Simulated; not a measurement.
**CHClNSi (SMILES N#C[SiH]Cl) at UB3LYP/6-31G(d) (spherical functions)**

What is the vertical doublet–quartet gap of CHClNSi at UB3LYP/6-31G* (spherical functions)? 

The results are computed with an electronic-structure code.

68 further runs of the same task are left out: 68 set aside as unsound or not needed. Runs told in other sessions of the task aren't counted.

### Step 1. Starting point

The species is CHClNSi (5 atoms), meant as a doublet with charge 0. As SMILES, `N#C[SiH]Cl`. The coordinates come from a PBE0-D4/def2-TZVP relaxation.

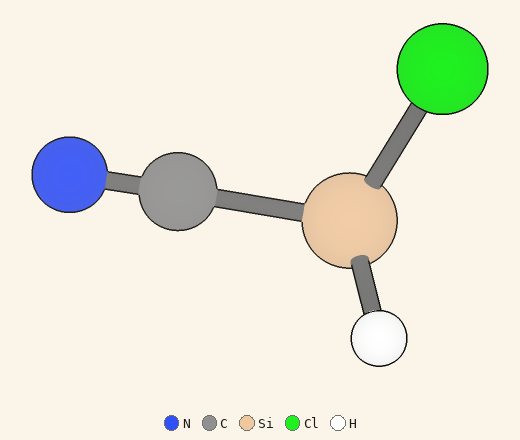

Viewed from a chosen angle; nitrogen blue, carbon grey, silicon light orange, chlorine green, hydrogen white.

### Step 2. The energy at UB3LYP/6-31G(d) (spherical functions)

molecule.yaml reads:

```yaml
crystal:
  periodic: [false, false, false]
  atoms:
    - {symbol: "N", position_ang: [-1.370200, 0.130500, -1.827500]}
    - {symbol: C, position_ang: [-0.756100, 0.007500, -0.858000]}
    - {symbol: Si, position_ang: [0.105400, -0.310100, 0.730000]}
    - {symbol: Cl, position_ang: [2.040100, -0.810700, 0.347000]}
    - {symbol: H, position_ang: [0.030700, 0.909000, 1.567100]}
basis:
  gaussian:
    orbitals: 6-31G_st_-spherical.json
magnetization:
  spin_polarized: true
  initial_magnetization: 1
hamiltonian:
  xc: {name: B3LYP}
accuracy: high
output:
  orbitals: {seedname: orbitals}
```

The basis set 6-31G* is read from a file made from the Basis Set Exchange's data (not shown).

Run with:

```
dft run molecule.yaml --threads 1 --pin off --max-ram 2610MiB --events-out events.jsonl --progress --plain --runs-dir runs
```

Standard output:

```text
Warning: RAYON_NUM_THREADS=1 ignored (pool sized by the plan → 1); use --threads N
Functional definition: B3LYP
  name "B3LYP"
  parameter a0 = 0.2
  parameter ax = 0.72
  parameter ac = 0.81
  exchange = (1 - a0 - ax)*slater_x + ax*b88_x + a0*exact_x
  correlation = (1 - ac)*vwn_rpa_c + ac*lyp_c
1359 factors; integrals over basis functions are off by at most 3.3e-9 eV
mean field evaluation 1: about -22937.5831 eV, gradient 3.0e1 eV
mean field evaluation 2: about -22898.4767 eV, gradient 7.9e1 eV
mean field evaluation 4: about -22942.2194 eV, gradient 6.2e0 eV
mean field evaluation 8: about -22942.5839 eV, gradient 1.6e-1 eV
mean field evaluation 16: about -22942.5841 eV, gradient 3.4e-4 eV
mean field -22942.58407072 eV, -843.1244135569 hartree, gradient 3.5e-8 eV, S^2 0.752654; 0 other end points of the search recorded, 0 dependent functions left out
reference -22942.58410440 eV, -843.1244147946 hartree; 23, 22 occupied and 43, 44 virtual orbitals, 1359 factors
Total energy: -22942.58410440 eV, -843.1244147946 hartree
```

It took 8.4 s on 1 thread of Arm Neoverse V2, shared host; peak memory 0.27 GiB.

### Step 3. The quartet at the same level

run.yaml reads:

```yaml
crystal:
  periodic: [false, false, false]
  atoms:
    - {symbol: "N", position_ang: [-1.370200, 0.130500, -1.827500]}
    - {symbol: C, position_ang: [-0.756100, 0.007500, -0.858000]}
    - {symbol: Si, position_ang: [0.105400, -0.310100, 0.730000]}
    - {symbol: Cl, position_ang: [2.040100, -0.810700, 0.347000]}
    - {symbol: H, position_ang: [0.030700, 0.909000, 1.567100]}
basis:
  gaussian:
    orbitals: 6-31G_st_-spherical.json
magnetization:
  spin_polarized: true
  initial_magnetization: 3
hamiltonian:
  xc: {name: B3LYP}
accuracy: high
output:
  orbitals: {seedname: orbitals}
```

The basis set 6-31G* is read from a file made from the Basis Set Exchange's data (not shown).

Run with:

```
dft run run.yaml --threads 1 --pin off --max-ram 2610MiB --events-out events.jsonl --progress --plain --runs-dir runs
```

Standard output:

```text
Warning: RAYON_NUM_THREADS=1 ignored (pool sized by the plan → 1); use --threads N
[... 7 set-up lines as earlier in the session ...]
1359 factors; integrals over basis functions are off by at most 3.5e-9 eV
mean field evaluation 1: about -22921.1234 eV, gradient 4.6e1 eV
mean field evaluation 2: about -22709.7889 eV, gradient 1.4e2 eV
mean field evaluation 4: about -22935.1235 eV, gradient 1.5e1 eV
mean field evaluation 8: about -22936.5218 eV, gradient 3.2e-1 eV
mean field evaluation 16: about -22936.6742 eV, gradient 2.7e-2 eV
mean field evaluation 32: about -22936.6746 eV, gradient 1.6e-4 eV
mean field evaluation 64: about -22936.6703 eV, gradient 3.7e-1 eV
mean field -22936.67463095 eV, -842.9072456510 hartree, gradient 5.6e-8 eV, S^2 3.756017; 4 other end points of the search recorded, 0 dependent functions left out
reference -22936.67466500 eV, -842.9072469023 hartree; 24, 21 occupied and 42, 45 virtual orbitals, 1359 factors
Total energy: -22936.67466500 eV, -842.9072469023 hartree
```

Wall time 19 s (1 thread of Arm Neoverse V2, shared host); peak memory 0.27 GiB.

### Step 4. Summary of results

Level: UB3LYP/6-31G* (spherical functions).

```
                                        quantity          value
                           doublet: total energy  -843.12441 Eh
     doublet: HOMO energy (highest over α and β)       -6.94 eV
      doublet: LUMO energy (lowest over α and β)       -4.01 eV
                                   doublet: ⟨S²⟩          0.753
                           quartet: total energy  -842.90725 Eh
     quartet: HOMO energy (highest over α and β)       -4.15 eV
                                   quartet: ⟨S²⟩          3.756
vertical energy of the quartet above the doublet       5.909 eV
```

At this shape the quartet lies 5.91 eV (136 kcal/mol) above the doublet.
